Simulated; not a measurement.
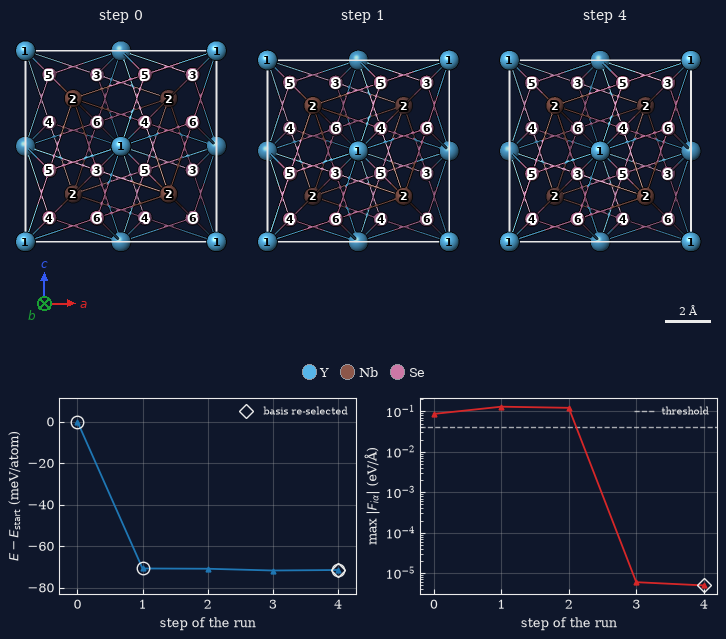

Frames of a relaxation of crystalline YNbSe4 (a generated structure, set up in F-43m) (coarse preliminary run), marked on the history of the run. A ball-and-stick model of the conventional cell (4 times the calculation's cell), seen along the b axis. Lengths and directions refer to the drawn axes.

These are results of DFT PBE, scalar-relativistic, plane waves, PAW, not measurements. Set-up: plane-wave cutoff 420 eV; k-point mesh 4 × 4 × 4; occupations gaussian; smearing width 0.1 eV; collinear spin; cell and atoms relaxed; force threshold 0.04 eV/Å; at most 70 steps.

Describe the path.

The energy falls by 71.5 meV per atom in 3 accepted moves (4 points after the start). The largest force component goes from 0.086 to under 0.0001 eV/Å. Pressure: −6.07 GPa at the start and 0.01 GPa at the end. The SCF was repeated once at an unchanged geometry on a basis and grid sized afresh for the cell, which shifted the energy by 0.2 meV per atom at most. The largest moves relative to the cell, 0.006 Å, are those of Se3, Se4, Se5 and Se6. Se3 goes along [1 1 1]. Y and Nb stay in place. The drawn cell changes as follows: a = b = c 8.518 → 8.093 Å (−5.0 %); the volume changes by −14.2 %. Some distances before and after: Y1–Nb2 3.688 → 3.504 Å, Nb2–Se3 3.532 → 3.355 Å, Y1–Se3 3.531 → 3.356 Å. The space group stays F-43m (No. 216). Energy changes below include the shifts from bases selected anew. From step 0 to 1: Se atoms move most (0.02 Å), volume −13.9 %, energy −70.8 meV per atom. From step 1 to 4: volume −0.3 %, energy −0.7 meV per atom.

The PBE cell relaxation behind this (6 atoms in its input) needed 62 s of wall time on one thread of Arm Neoverse V2, with a peak memory of 0.48 GiB. Command: `dft run input.yaml --threads 1 --pin off --max-ram 2048MiB --backend cpu --events-out ev --progress --plain --runs-dir out`. The host was shared, so the time is rough. The program was a development build.
